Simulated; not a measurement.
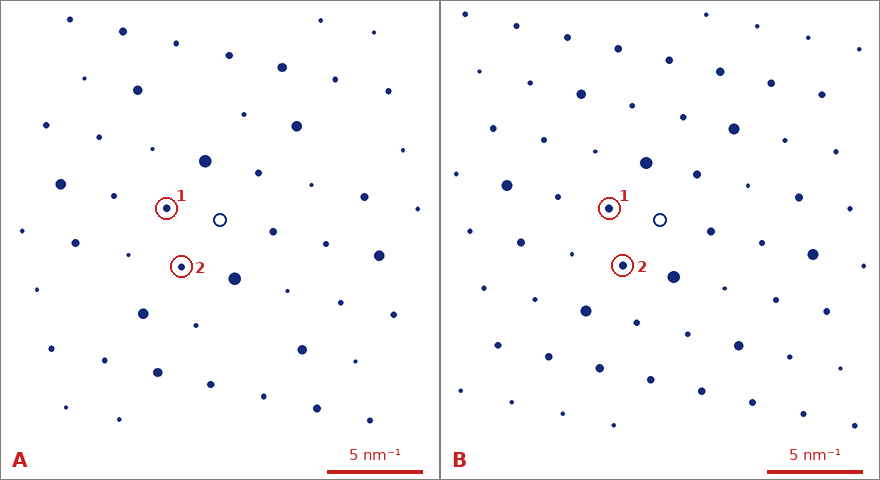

Kinematic electron diffraction patterns (120 kV, B = 0.5 Å², same scale) along [101] of the run's own cell, for the start and the end of one relaxation of Zn2As2Se with DFT, PAW plane waves, r2scan. k mesh 8×8×5. The start is a generated model structure, and the relaxation ends in the nearest stationary point of its symmetry, not necessarily the ground state. Spot 1 is 0 -1 0 and spot 2 is 1 -1 -1 in both.

Start structure:

```yaml
crystal:
  lattice:
    - [4.18674, 0.00000, 0.00000]
    - [-2.09337, 3.62583, 0.00000]
    - [0.00000, 0.00000, 7.05167]
  atoms:
    - { symbol: As, position: [0.33330, 0.66670, 0.25830] }
    - { symbol: As, position: [0.66670, 0.33330, 0.74170] }
    - { symbol: Se, position: [0.00000, 0.00000, 0.00000] }
    - { symbol: Zn, position: [0.33330, 0.66670, 0.63030] }
    - { symbol: Zn, position: [0.66670, 0.33330, 0.36970] }
```

Which pattern belongs to the start structure, and which to the relaxed one?

B is the start: its cell gives d(1) = 3.626 Å, d(2) = 3.225 Å and an angle of 63.6°. A is the relaxed structure, with d(1) = 3.480 Å (-4.0 %), d(2) = 3.124 Å (-3.1 %) and 63.3°.

Name reflections whose intensity changes strongly on relaxation.

2 0 -2 fades out of sight; 3 -3 -3 goes from 14 to 3.1 % of the strongest spot; 3 0 -3 goes from 14 to 3.1 % of the strongest spot; 3 -2 -3 goes from 19 to 32 % of the strongest spot.

Summarise the relaxation behind the change.

The volume changed by -7.4 % to 19.83 Å³ an atom; with the mean shift removed, the atoms moved by up to 0.17 Å relative to the cell; the space group stayed P-3m1 (No. 164); the free energy fell by 34 meV an atom. Relaxed cell: a = 4.019 Å, b = 4.019 Å, c = 7.090 Å, α = 90.00°, β = 90.00°, γ = 120.00°.

Cost: the run behind this (5 atoms in its input) took 2 min on 2 threads of Arm Neoverse V2. Command: `dft run input.yaml --threads 2 --pin off --max-ram 3584MiB --backend cpu --events-out ev --progress --plain --runs-dir out`. The host was shared with other jobs. The program was a development build.
